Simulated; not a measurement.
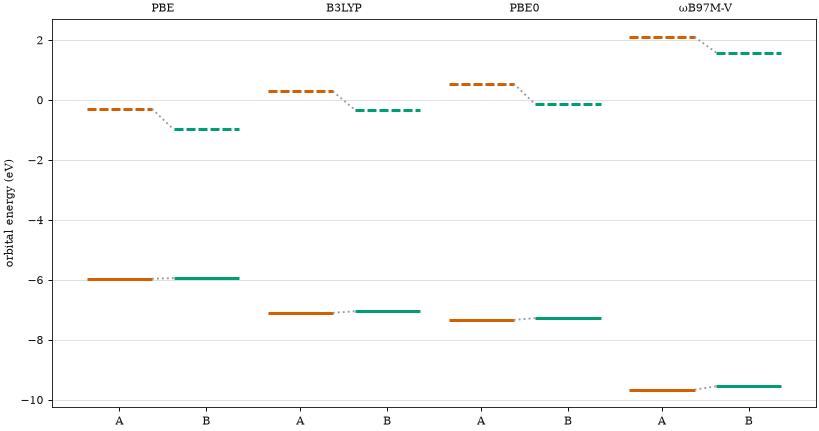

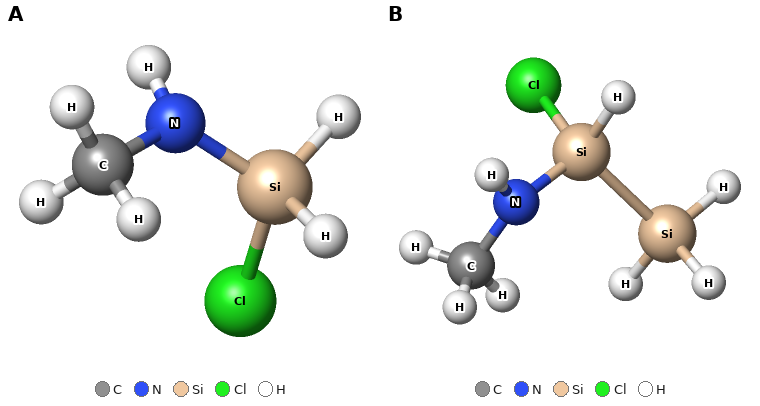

One change: A, CH₆ClNSi (SMILES CN[SiH2]Cl), becomes B, CH₈ClNSi₂ (SMILES CN[Si@@H]([SiH3])Cl). H on Si is replaced by SiH₃. HOMO (solid) and LUMO (dashed) computed in def2-TZVPP at PBE0-D4/def2-TZVP geometries, both minima by their frequencies, gas phase. Empty levels above zero depend strongly on the basis.

**What does the change do to HOMO and LUMO?**

PBE: the HOMO rises by 0.02 eV, the LUMO falls by 0.69 eV, and the separation goes from 5.67 to 4.96 eV. B3LYP: the HOMO rises by 0.05 eV, the LUMO falls by 0.61 eV, and the separation goes from 7.39 to 6.73 eV. PBE0: the HOMO rises by 0.06 eV, the LUMO falls by 0.70 eV, and the separation goes from 7.88 to 7.13 eV. ωB97M-V: the HOMO rises by 0.11 eV, the LUMO falls by 0.52 eV, and the separation goes from 11.77 to 11.13 eV.

**Do the functionals agree on the effect?**

They agree on the direction for both levels; the HOMO shift lies between 0.02 and 0.11 eV and the LUMO shift between −0.70 and −0.52 eV, while the separations themselves differ by up to 6.2 eV between functionals.

Caveats: one conformer of each flexible molecule.
